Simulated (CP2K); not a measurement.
# Core excitations of fluorocyclopropane at the C K edge

Fluorocyclopropane (C₃H₅F) as a free molecule: its C 1s excitations, computed by linear-response time-dependent DFT in CP2K (PBE with 45 % exact exchange, aug-cc-pVDZ basis) at a relaxed geometry; the core level is corrected by the GW2X method. Each line is drawn as a Gaussian of 0.4 eV full width. Dashed lines mark the ionisation thresholds.

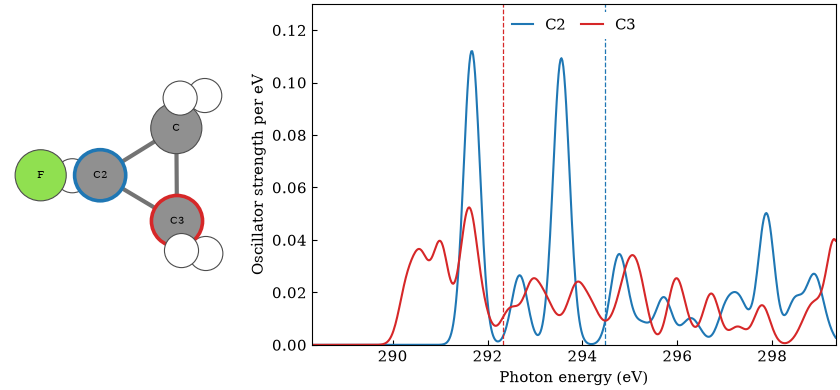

The first maxima lie at 290.6 eV for C3 (bonded to two C and two H) and 291.7 eV for C2 (bonded to two C, F and H). The level of C2 is the deepest: its ionisation energy, 294.5 eV, exceeds that of C3 by 2.2 eV. C3 stands for two atoms with the same bonds; the curves are for one atom. C 1s lines computed in this way lie anywhere from about right to 2.5 eV too high, depending on the molecule; vibrations are left out. Lines above the threshold stand for a continuum and depend on the basis set.

The run (CP2K, core-level spectrum, PBEh(45%), all-electron, C3H5F, 9 atoms, basis aug-cc-pVDZ) took 17 s on 2 threads of Arm Neoverse V1, shared host.
